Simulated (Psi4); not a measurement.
# CH4O (methanol) at DSD-PBEP86/def2-TZVP (density fitting for correlation)

What is the energy change on altering one bond length of CH4O (methanol) at DSD-PBEP86/def2-TZVP (density fitting for correlation)? 

The results are computed with Psi4 1.11.

2 further runs of the same task are left out: 2 set aside as unsound or not needed.

## 1. Starting point

CH4O has 6 atoms, charge 0, and is taken as a singlet. SMILES: `CO`. The coordinates come from a PBE0-D4/def2-TZVP relaxation.

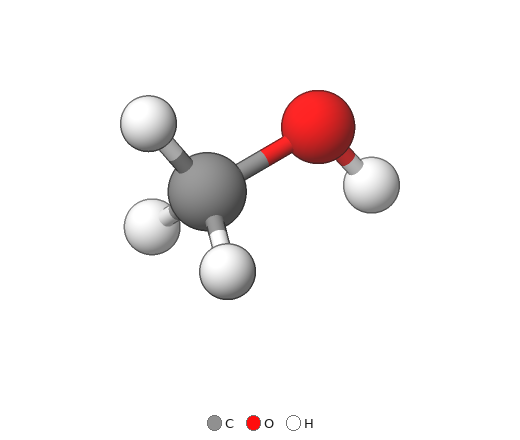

The structure, seen from a chosen angle (carbon grey, oxygen red, hydrogen white).

## 2. The energy at DSD-PBEP86/def2-TZVP (density fitting for correlation)

ch4o.py reads:

```python
import psi4

psi4.set_memory(1600000000)
psi4.set_num_threads(1)
psi4.set_output_file('ch4o.out', False)

m = psi4.geometry("""
C
O 1 1.409061
H 1 1.090423 2 107.04901
H 1 1.097112 3 108.07198 2 121.29757
H 1 1.097119 3 108.07886 4 117.4041
H 2 0.959088 1 108.52949 3 179.86841
units angstrom
symmetry c1
""")

psi4.set_options({
    'puream': True,
    'e_convergence': 1e-09,
    'd_convergence': 1e-08,
    'scf_type': 'pk',
    'dft_radial_points': 99,
    'dft_spherical_points': 590,
    'num_frozen_docc': 2,
})

result = psi4.energy("dsd-pbep86/def2-TZVP")
print(f'total energy {result:.8f} hartree = {result * 27.211386:.5f} eV')
```

Run with:

```bash
$ python ch4o.py
```

ch4o.out, shortened:

```text
[...]
  Running in c1 symmetry.
[...]
  Nuclear repulsion =   40.457995425387161
[...]
  Multiplicity = 1
[...]
  Nalpha       = 9
  Nbeta        = 9
[...]
    Number of basis functions: 86
[...]
   @RKS iter   1:  -115.25905731783186   -4.98650e-01   5.48178e-03 ADIIS/DIIS
[...]
   @RKS iter  10:  -115.35636219177280   -1.15676e-11   5.56615e-09 DIIS
[...]
    Orbital Energies [Eh]
    ---------------------
    Doubly Occupied:
       1A    -20.055524     2A    -10.896114     3A     -1.247847
       4A     -0.845037     5A     -0.633764     6A     -0.561275
       7A     -0.541252     8A     -0.448357     9A     -0.393555
[...]
  @RKS Final Energy:  -115.35636219177280
   => Energetics <=
    Nuclear Repulsion Energy =             40.4579954253871605
    One-Electron Energy =                -237.2219232162418905
    Two-Electron Energy =                  85.8308709539006571
    DFT Exchange-Correlation Energy =      -4.4233053548187371
    Empirical Dispersion Energy =           0.0000000000000000
    VV10 Nonlocal Energy =                  0.0000000000000000
    Total Energy =                       -115.3563621917728028
[...]
 Multipole Moments:
 ------------------------------------------------------------------------------------
     Multipole            Electronic (a.u.)      Nuclear  (a.u.)        Total (a.u.)
 ------------------------------------------------------------------------------------
 L = 1.  Multiply by 2.5417464519 to convert [e a0] to [Debye]
 Dipole X            :          0.0002857           -0.0017410           -0.0014553
 Dipole Y            :          0.1042692           -0.6844986           -0.5802295
 Dipole Z            :          1.7921538           -2.1785384           -0.3863846
 Magnitude           :                                                    0.6971093
[...]
```

Standard output:

```text
total energy -115.57453387 hartree = -3144.94325 eV
```

Wall time 12 s (1 thread of Intel Xeon Platinum 8559C (Emerald Rapids), shared host); peak memory 0.72 GiB.

## 3. The distorted shape at the same level

input.inp reads:

```
memory 1600 mb

molecule {
  0 1
  C     -0.291520    -0.408990    -0.305399
  O     -0.368120     0.114910     1.000401
  H     -1.067820    -1.169990    -0.390599
  H      0.675680    -0.885190    -0.508899
  H     -0.475820     0.352810    -1.073099
  H      0.512100     0.988500     1.129100
  symmetry c1
}

set globals {
  puream true
  e_convergence 1e-09
  d_convergence 1e-08
  scf_type pk
  dft_radial_points 99
  dft_spherical_points 590
  num_frozen_docc 2
}

energy('dsd-pbep86/def2-TZVP')
print_variables()
```

Run with:

```bash
$ psi4 -i input.inp -o input.out -n 1
```

input.out, shortened:

```text
[...]
  Running in c1 symmetry.
[...]
  Nuclear repulsion =   39.232308465703966
[...]
  Multiplicity = 1
[...]
  Nalpha       = 9
  Nbeta        = 9
[...]
    Number of basis functions: 86
[...]
   @RKS iter   1:  -115.18402982052595   -5.90882e-01   5.68702e-03 ADIIS/DIIS
[...]
   @RKS iter  11:  -115.30495756626763   -1.04734e-11   5.08537e-09 DIIS
[...]
    Orbital Energies [Eh]
    ---------------------
    Doubly Occupied:
       1A    -20.076348     2A    -10.894168     3A     -1.208826
       4A     -0.825599     5A     -0.589994     6A     -0.557637
       7A     -0.533539     8A     -0.429157     9A     -0.387885
[...]
  @RKS Final Energy:  -115.30495756626763
   => Energetics <=
    Nuclear Repulsion Energy =             39.2323084657039658
    One-Electron Energy =                -234.9280107222752747
    Two-Electron Energy =                  84.7832519215203178
    DFT Exchange-Correlation Energy =      -4.3925072312166478
    Empirical Dispersion Energy =           0.0000000000000000
    VV10 Nonlocal Energy =                  0.0000000000000000
    Total Energy =                       -115.3049575662676318
[...]
 Multipole Moments:
 ------------------------------------------------------------------------------------
     Multipole            Electronic (a.u.)      Nuclear  (a.u.)        Total (a.u.)
 ------------------------------------------------------------------------------------
 L = 1.  Multiply by 2.5417464519 to convert [e a0] to [Debye]
 Dipole X            :         -0.3000537            0.8070977            0.5070441
 Dipole Y            :          0.4806931           -0.2244229            0.2562702
 Dipole Z            :          1.6650887           -2.1325911           -0.4675024
 Magnitude           :                                                    0.7357490
[...]
```

It took 11 s on 1 thread of Intel Xeon Platinum 8559C (Emerald Rapids), shared host; peak memory 0.71 GiB.

## 4. Outcome

Level: DSD-PBEP86/def2-TZVP (density fitting for correlation), 2 core orbitals frozen.

```
                                                         quantity          value
                                        first shape: total energy  -115.57453 Eh
                   first shape: HOMO energy (SCF part's orbitals)      -10.71 eV
                   first shape: LUMO energy (SCF part's orbitals)        2.75 eV
                 first shape: HOMO–LUMO gap (SCF part's orbitals)       13.46 eV
                                    distorted shape: total energy  -115.53127 Eh
               distorted shape: HOMO energy (SCF part's orbitals)      -10.55 eV
               distorted shape: LUMO energy (SCF part's orbitals)        1.59 eV
             distorted shape: HOMO–LUMO gap (SCF part's orbitals)       12.15 eV
energy change with the O2–H6 bond stretched from 0.959 to 1.247 Å       1.177 eV
```

What this shows: With the O2–H6 bond stretched from 0.959 to 1.247 Å the energy rises by 1.18 eV (27 kcal/mol). The first shape isn't relaxed at this level, so the change isn't measured from a minimum.
